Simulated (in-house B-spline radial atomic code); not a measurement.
## Many-body perturbation calculation for Mt⁷⁺

- system: Mt⁷⁺, core [Rn] 5f14.
- method: configuration interaction of two valence electrons with many-body perturbation theory for the core (screened one- and two-electron correlation potentials), Breit and QED, no-pair Dirac, B-spline basis (in-house B-spline radial atomic code)

The input:
```
basis_form = 3
Z = 109
core_configuration = [Rn] 5f14
rms_radius = 6.019619753085271
mass_number = 277
speed_of_light = 137.035999084
box_radius = 10.0
lmax = 6
intervals = 61
virtual_cutoff = 23762.0
```

Hardware: 1 CPU thread, shared host.

Launched within a batch (the task file carries these settings):
```bash
python <driver script> task.json out
```

The program writes its results to a structured record and prints no log; tables and figures of this report are taken from that record.

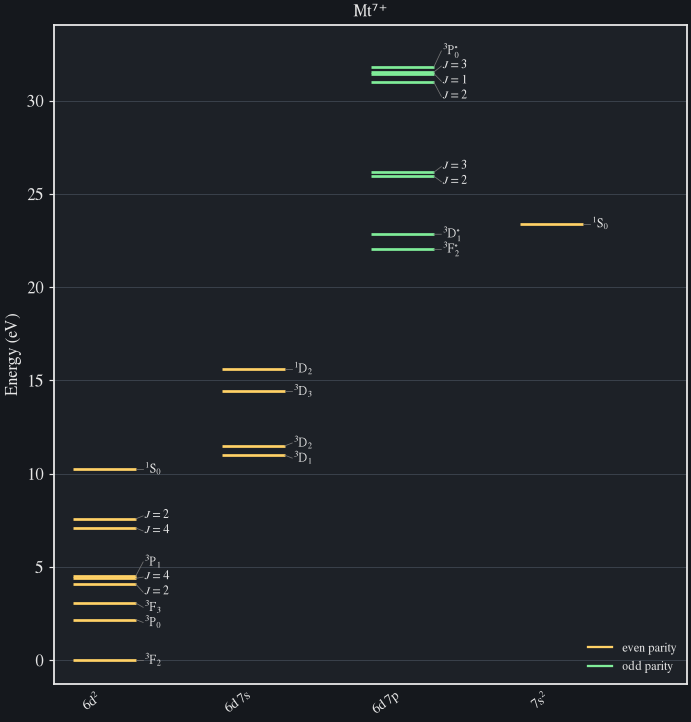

*Levels of Mt⁷⁺ (meitnerium, Z = 109), two electrons outside the core [Rn] 5f¹⁴. CI+MBPT: configuration interaction in the frozen-core Dirac–Hartree–Fock potential with screened core-valence correlation, Breit and QED terms; computed with a B-spline radial code.*

The lowest level is 6d² ³F₂. The first excited level, 6d² ³P₀, lies at 2.18 eV. The lowest level of opposite parity, 6d 7p ³F°₂, is at 22.0 eV. The ionisation energy is 95.95 eV, against 93.67 eV from CI without core-valence correlation and a tabulated theoretical value of 94.00 eV.

| Level | E (eV) |
| --- | --- |
| 6d² ³F₂ | 0 |
| 6d² ³P₀ | 2.177 |
| 6d² ³F₃ | 3.061 |
| 6d² J = 2 (even, mixed, level 4) | 4.084 |
| 6d² J = 4 (even, mixed, level 5) | 4.384 |
| 6d² ³P₁ | 4.506 |
| 6d² J = 4 (even, mixed, level 7) | 7.086 |
| 6d² J = 2 (even, mixed, level 8) | 7.574 |
| 6d² ¹S₀ | 10.25 |
| 6d 7s ³D₁ | 10.99 |
| 6d 7s ³D₂ | 11.49 |
| 6d 7s ³D₃ | 14.41 |
| 6d 7s ¹D₂ | 15.62 |
| 6d 7p ³F°₂ | 22.02 |
| 6d 7p ³D°₁ | 22.83 |
| 7s² ¹S₀ | 23.40 |

Results in brief:

| quantity | value |
| --- | --- |
| outcome | converged |
| wall time | 4.1 min |

Remarks:

To bear in mind: levels with the lowest nd electron over a p6 core lie up to 1200 cm⁻¹ too low for each such electron near neutrality.
